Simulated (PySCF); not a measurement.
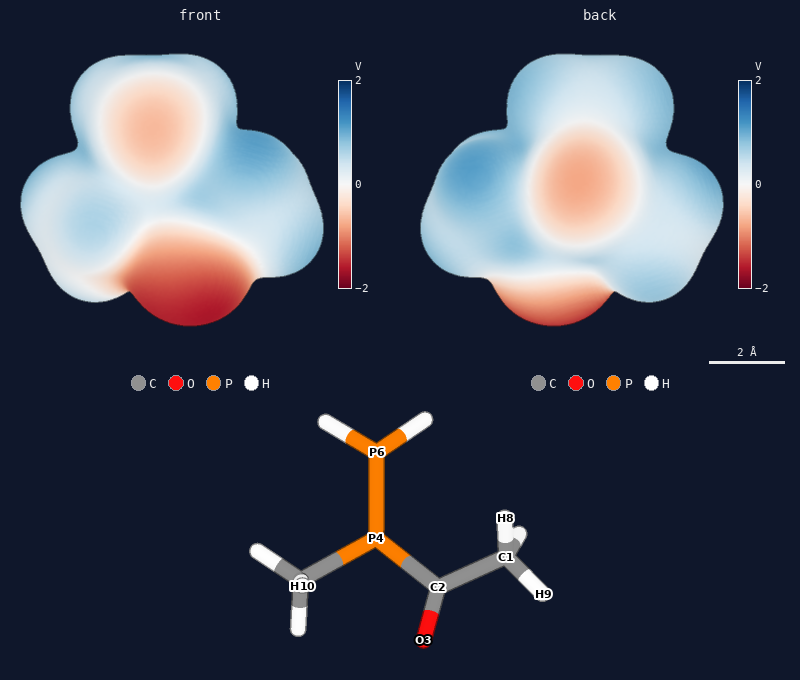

Figure 1: C3H8OP2. The electrostatic potential painted on the density surface at 0.002 e/bohr³, seen from the front and from behind; the colour scale runs from red (negative) to blue (positive). The bare structure is drawn below in the same view.

Geometry: GFN2-xTB.

These are results of PBE0/def2-SVPD, SCF density, gas phase in PySCF 2.14.0, not measurements.

```xyz
14

C     2.1288    0.3992    0.2305
C     1.0137   -0.5681    0.5069
O     1.0966   -1.5038    1.2590
P    -0.5427   -0.2787   -0.4694
C    -1.6853   -1.2939    0.5655
P    -0.9703    1.6891    0.3612
H     2.1708    0.6209   -0.8345
H     1.9210    1.3271    0.7667
H     3.0781   -0.0033    0.5774
H    -1.5405   -1.0822    1.6237
H    -1.4679   -2.3436    0.3770
H    -2.7139   -1.0833    0.2753
H    -0.3030    2.3519   -0.6662
H    -2.1861    1.7682   -0.3153
```

Question: Describe the electrostatic potential map.

Answer: The most negative region (about −1.6 V) lies over O3, the most positive (about +1.1 V) over H7 and H8. O3 is a likely acceptor of a hydrogen bond.

Question: What dipole moment does the calculation give?

Answer: Its dipole moment is 2.13 D.

Run time: the TDDFT PBE0/def2-SVPD run behind this (14 atoms in its input) took 28 s of wall time on one thread of Arm Neoverse V1, with a peak memory of 0.81 GiB. The host was shared with other jobs, which can slow a run.
